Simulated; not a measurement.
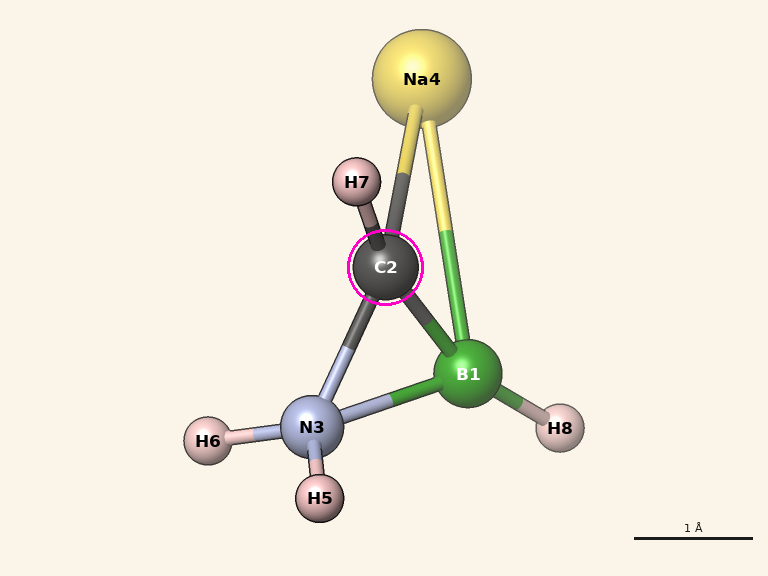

Orthographic view. Atoms fade into the background with distance from the viewer. The species has charge +1 and is a spin singlet. Computed geometry: PBE0-D4/def2-TZVP optimisation. No frequency run is at hand to confirm it as a minimum.

Which atoms are bonded to the circled atom?

Answer. The circled atom is C2; it is bonded to B1, N3, Na4, H7.

Of N3 and H5, which is nearer the viewer?

Answer. H5; the bond to N3 points away from the viewer, so it looks shorter than its 1.01 Å.

Which two atoms are farthest apart in space?

Answer. Na4 and H5, 4.51 Å.

Timing: the PBE0-D4/def2-TZVP run behind this (8 atoms in its input) took 32 s of wall time on 2 threads of Arm Neoverse V1. The host was shared, so the time is rough. The program was a development build.
